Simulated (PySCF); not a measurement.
NMR shielding calculation of C₈H₇Cl

System: C₈H₇Cl, SMILES CC#CC1=CCC(Cl)=C1.
Method: GIAO PBE0/pcSseg-1 NMR shielding, non-relativistic, gas phase (PySCF 2.14.0).

The geometry comes from this level: GFN2-xTB, MD frame at 250 fs, 300 K. It belongs to a series of runs on one base structure; here: MD frame at 250 fs, 300 K. Figures and captions count atoms from 1; the log counts them from 0 in places.

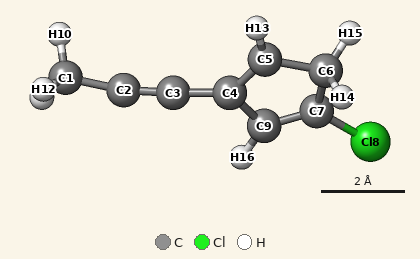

The structure as given in the input (ball-and-stick view, seen at a tilt; atoms are numbered from 1 in the order of the input).

**The input**
```
{"job": {"kind": "nmr", "xc": "PBE0", "basis": "pcSseg-1", "pop": false}, "charge": 0, "multiplicity": 1}
C     -4.006300    -0.430900     0.287000
C     -2.575200    -0.513300     0.346300
C     -1.387700    -0.349700     0.530000
C     -0.044200    -0.092200     0.732400
C      0.656800     0.984200     1.184800
C      2.157300     0.839500     0.853900
C      2.119500    -0.429700    -0.015900
Cl     3.535100    -1.145000    -0.566400
C      0.919000    -0.967100     0.055500
H     -4.294500     0.482700    -0.217900
H     -4.475200    -1.203200    -0.430700
H     -4.523100    -0.543800     1.233600
H      0.327500     1.886800     1.754900
H      2.613800     0.503600     1.812400
H      2.602700     1.779000     0.570100
H      0.511000    -1.929100    -0.328500
```

The first line tells a small driver script what to run in PySCF; the rest is the geometry in Å.

Run as:
```bash
OMP_NUM_THREADS=1 python <driver script> task.json out
```

**What the program printed**
```
coarse grid: 14656 points
cycle   1  E = -768.4651827456  dE =  1.519e+00  |g| = 3.990e-01  |ddm| = 4.178e+00
cycle   2  E = -768.4566521927  dE =  8.531e-03  |g| = 4.430e-01  |ddm| = 1.081e+00
cycle   3  E = -768.5032581948  dE = -4.661e-02  |g| = 1.535e-01  |ddm| = 6.523e-01
cycle   4  E = -768.5087708598  dE = -5.513e-03  |g| = 4.554e-02  |ddm| = 1.737e-01
cycle   5  E = -768.5091213576  dE = -3.505e-04  |g| = 2.534e-02  |ddm| = 5.497e-02
cycle   6  E = -768.5092781082  dE = -1.568e-04  |g| = 4.174e-03  |ddm| = 2.411e-02
cycle   7  E = -768.5092820430  dE = -3.935e-06  |g| = 1.568e-03  |ddm| = 6.946e-03
final grid: 139016 points
cycle   8  E = -768.5641287366  dE = -3.070e-05  |g| = 7.806e-03  |ddm| = 7.023e-02
cycle   9  E = -768.5641168041  dE =  1.193e-05  |g| = 1.023e-02  |ddm| = 2.224e-02
cycle  10  E = -768.5641435959  dE = -2.679e-05  |g| = 2.061e-03  |ddm| = 1.423e-02
cycle  11  E = -768.5641446558  dE = -1.060e-06  |g| = 6.219e-04  |ddm| = 2.734e-03
cycle  12  E = -768.5641447439  dE = -8.811e-08  |g| = 1.966e-04  |ddm| = 6.672e-04
cycle  13  E = -768.5641447523  dE = -8.357e-09  |g| = 7.209e-05  |ddm| = 2.229e-04
cycle  14  E = -768.5641447535  dE = -1.228e-09  |g| = 1.743e-05  |ddm| = 8.774e-05
cycle  15  E = -768.5641447536  dE = -7.594e-11  |g| = 3.851e-06  |ddm| = 2.273e-05
```

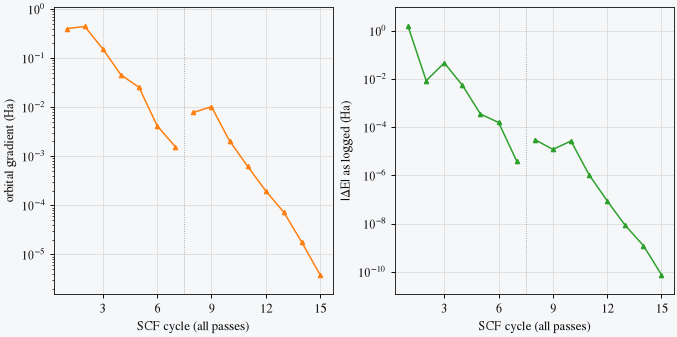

Convergence of the self-consistent field: orbital gradient and size of the energy change against the SCF cycle. The dotted line marks the change from a coarse to the final integration grid. The first 7 cycles use a coarse grid, the final grid takes over at cycle 8, and the field converges after 15 cycles in all.

```
converged SCF energy = -768.5641447536

GIAO shielding tensors (ppm)
atom      isotropic    diamagn.    paramagn.     s11        s22        s33       span
  0 C      179.525     251.203     -71.678    169.144    173.865    195.567     26.423
  1 C       83.857     267.451    -183.594     18.569     23.108    209.895    191.325
  2 C      101.843     247.955    -146.112      9.635     12.719    283.175    273.540
  3 C       54.232     259.109    -204.877    -33.751     53.990    142.457    176.208
  4 C       32.790     252.404    -219.614    -65.788     23.932    140.227    206.014
  5 C      128.819     253.051    -124.231    110.912    121.053    154.493     43.581
  6 C       49.537     253.493    -203.956    -34.282     61.981    120.912    155.194
  7 Cl     773.201    1145.165    -371.964    547.051    801.672    970.880    423.829
  8 C       45.508     251.033    -205.525    -39.184     58.396    117.311    156.495
  9 H       29.328      30.008      -0.680     24.256     27.936     35.792     11.537
 10 H       28.358      25.928       2.429     23.603     26.141     35.330     11.727
 11 H       29.434      26.614       2.820     24.510     27.371     36.421     11.912
 12 H       24.365      31.652      -7.287     22.658     24.564     25.872      3.214
 13 H       28.090      28.564      -0.474     24.112     26.955     33.203      9.091
 14 H       28.329      29.950      -1.621     24.088     27.746     33.152      9.065
 15 H       24.913      30.657      -5.743     22.061     23.883     28.797      6.736
```

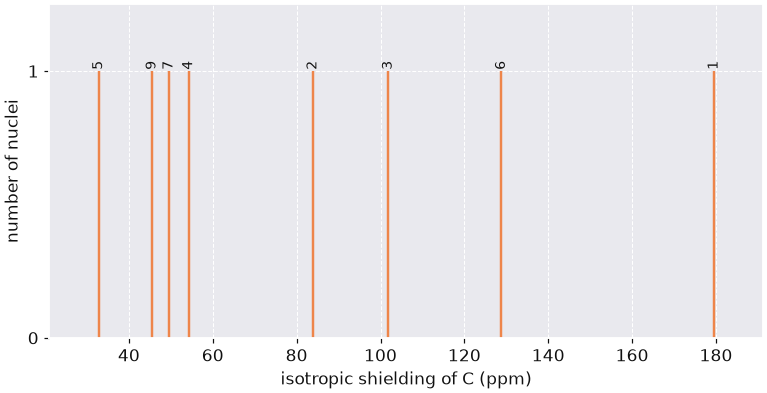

Isotropic shieldings of the carbon nuclei in this fixed geometry, labelled by atom number; shielding grows to the right, so chemical shift grows to the left. The least shielded is C5 (32.8 ppm), the most shielded C1 (179.5 ppm).

**Summary**

```csv
quantity,value
outcome,converged
total energy,−768.564145 hartree
HOMO,−6.24 eV
LUMO,−1.25 eV
dipole moment,2.10 D
"isotropic shielding, C",32.8 to 179.5 ppm
"isotropic shielding, Cl",773.2 ppm
"isotropic shielding, H",24.4 to 29.4 ppm
hardware,"1 CPU thread, shared host"
wall time,80 s
peak memory,0.85 GiB
```

Hardware used: one thread of Intel Xeon at 2.5 GHz. The machine was shared with other jobs.
